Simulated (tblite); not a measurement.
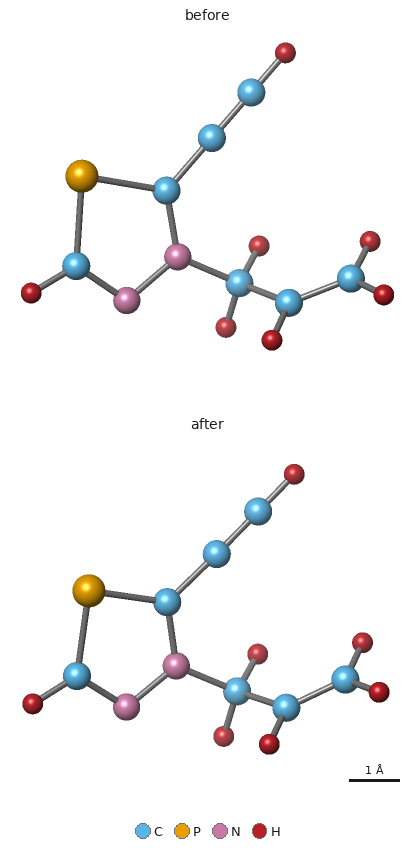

The structure of C$_{7}$H$_{7}$N$_{2}$P before (top) and after (bottom) a relaxation, at one scale.

Style: ball-and-stick. Shown face on.

The calculation used GFN2-xTB geometry optimisation, gas phase in tblite. 

What changed between the two?

The atom that moves furthest after the best rigid fit is an H atom (0.31 Å). Largest moves by element: H 0.31 Å, C 0.24 Å, P 0.19 Å, N 0.08 Å. Some distances before and after: C–P 1.864 → 1.744 Å, C–P 1.826 → 1.757 Å, N–N 1.370 → 1.314 Å, C–N 1.386 → 1.355 Å. Bond angles that change, for instance: C–C–P 121.3° → 127.4°, P–C–N 121.3° → 116.1°, C–C–N 126.1° → 121.1°. Over 86 geometry steps the energy falls by 0.518 eV. The run took 0.52 s on 1 thread of Intel(R) Xeon(R) 6975P-C, with other jobs on the host.
